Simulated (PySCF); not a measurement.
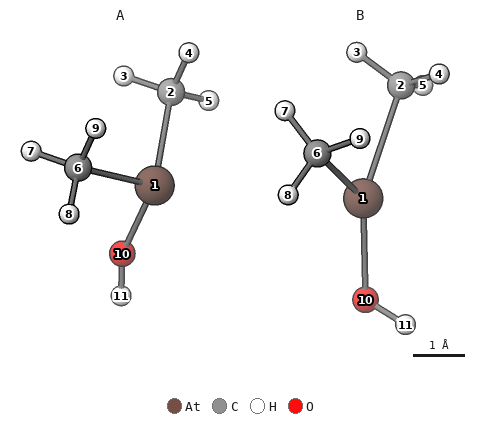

Two geometries of C2H7AtO, drawn at one scale. One is the start of a relaxation, the other its converged end. The picture is a ball-and-stick view, seen from a free direction.

Computed with PySCF 2.14.0, RKS r2SCAN, At def2-SVP with ECP60, C def2-SVP, H def2-SVP, O def2-SVP; non-relativistic Hamiltonian with scalar-relativistic core potentials; density fitting. (symmetry kept (Cs))

Which of the two is the end point?

Answer. Structure B is the relaxed one. The atom that moves furthest after the best rigid fit is H11 (1.09 Å). Largest moves by element: H 1.09 Å, O 1.03 Å, At 0.88 Å, C 0.29 Å. Some distances before and after: At1–O10 1.918 → 2.288 Å, At1–C2 2.185 → 2.385 Å, C2–H3 1.090 → 1.097 Å, O10–H11 0.966 → 0.970 Å. Bond angles that change, for instance: At1–O10–H11 158.7° → 109.1°, C2–At1–O10 108.9° → 137.9°, C2–At1–C6 108.9° → 84.2°. Over 31 geometry steps the energy falls by 4.122 eV. Largest force component: 8.3 eV/Å at the start, 0.02 eV/Å at the end.

Cost: the PySCF run behind this (11 atoms in its input) took 2.9 min on 2 threads of Arm Neoverse V2. The host was shared, so the time is rough.
